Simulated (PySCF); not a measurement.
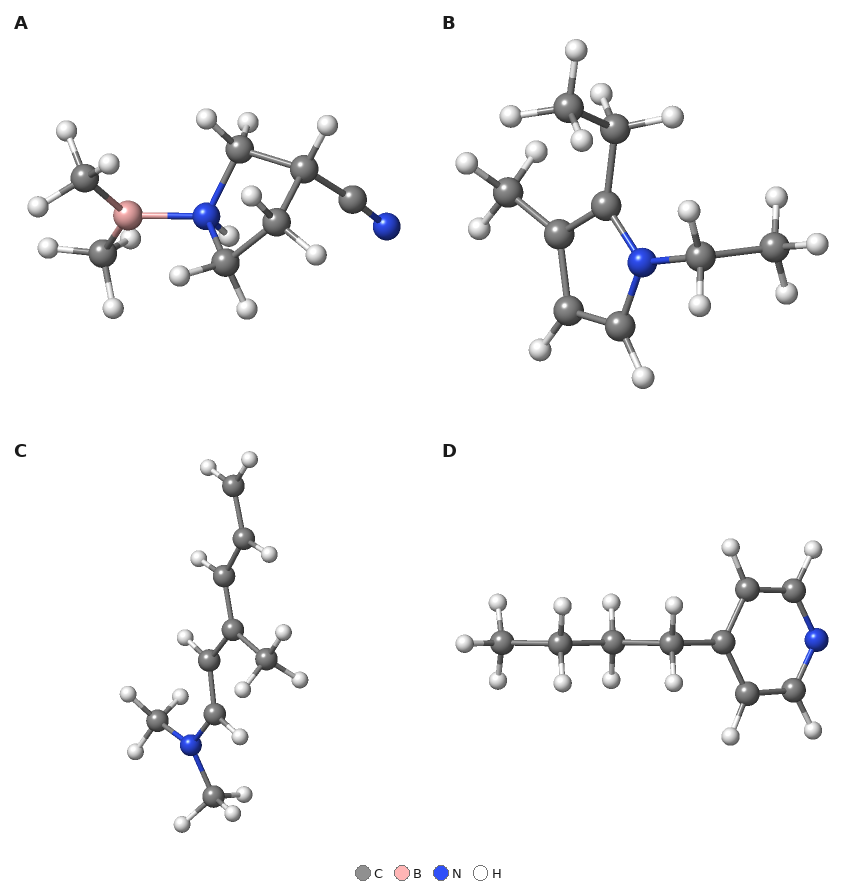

Source: calculation with PySCF.

Question: Match each picture to its SMILES.
(1) CB(C)[N@@H+]1CC[C@@H](C#N)C1
(2) CCCCc1ccncc1
(3) C=C/C=C(C)/C=C/N(C)C
(4) CCc1c(C)ccn1CC

Answer: A is (1), B is (4), C is (3), D is (2).

Time and hardware: 4 timed runs behind this (inputs of 23 to 25 atoms) needed 2.5 to 9.1 min of wall time each, on one thread (processor not recorded).
